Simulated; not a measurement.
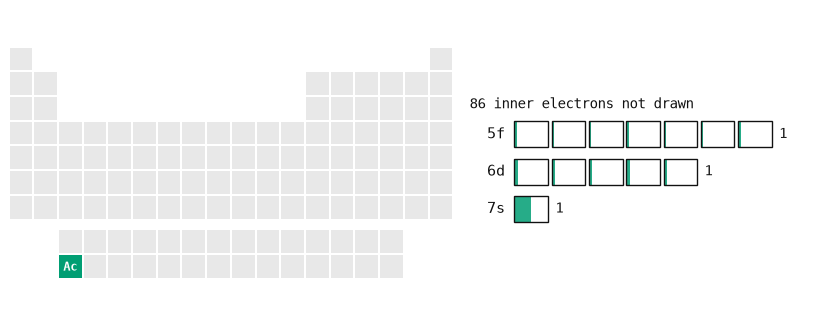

Figure 1. Left, the place of actinium in the periodic table; right, the outer shells as the input fills them: a box for each of the 2l + 1 orbitals, shaded by the share of the shell that is filled, with the electron count at the right.

## Atomic calculation for Ac

Ac, configuration [Rn] 5f1 6d1 7s1. Level asked for: scalar-relativistic Kohn-Sham, PBE, spin-polarised, spherical densities, finite nucleus (a radial solver).

What the run reported:

- outcome: not converged
- total energy: −25691.3408 hartree
- kinetic energy: 29790.2613 hartree
- electron–nucleus energy: −64674.6722 hartree
- Hartree energy: 9637.8042 hartree
- exchange–correlation energy: −444.734094 hartree
- SCF iterations: 170
- hardware: 1 CPU thread, shared host
- wall time: 3.5 s

Diagnosis:

The run did not meet its convergence test in 170 iterations, so its last values are not results.

Input file:
```
Z 89
configuration [Rn] 5f1 6d1 7s1
relativity scalar-relativistic
functional pbe,pbe
spin polarised
nucleus finite rms 5.6697 fm
c 137.035999084
```

Energies in input and log are in hartree, lengths in bohr (the nuclear radius in fm).

Log:
```
1s      1   1.0000       -3931.76383827
2s      1   1.0000        -725.89708573
2p      1   3.0000        -609.95540843
3s      1   1.0000        -180.99707465
3p      1   3.0000        -148.50717311
3d      1   5.0000        -118.77873402
4s      1   1.0000         -44.94180659
4p      1   3.0000         -34.30894974
4d      1   5.0000         -23.08761101
4f      1   7.0000         -11.01518443
5s      1   1.0000          -9.60776039
5p      1   3.0000          -6.40140259
5d      1   5.0000          -2.91420262
5f      1   1.0000          -0.00816176
6s      1   1.0000          -1.48295948
6p      1   3.0000          -0.74932957
6d      1   1.0000          -0.12015213
7s      1   1.0000          -0.18557220
1s      2   1.0000       -3931.76370512
2s      2   1.0000        -725.89665369
2p      2   3.0000        -609.95506161
3s      2   1.0000        -180.99596532
3p      2   3.0000        -148.50602816
3d      2   5.0000        -118.77770861
4s      2   1.0000         -44.94076176
4p      2   3.0000         -34.30801244
4d      2   5.0000         -23.08657153
4f      2   7.0000         -11.01378521
5s      2   1.0000          -9.60325759
5p      2   3.0000          -6.39547976
5d      2   5.0000          -2.90606355
5f      2   0.0000          -0.16743212
6s      2   1.0000          -1.46621642
6p      2   3.0000          -0.72500184
6d      2   0.0000          -0.19427449
7s      2   0.0000          -0.25141233
Etot -25691.340835889965
Ekin 29790.261251583077
Encl -64674.67222250174
Eh 9637.804229351656
Exc -444.7340943229608
err 6.572013825058e-05
it 170
```
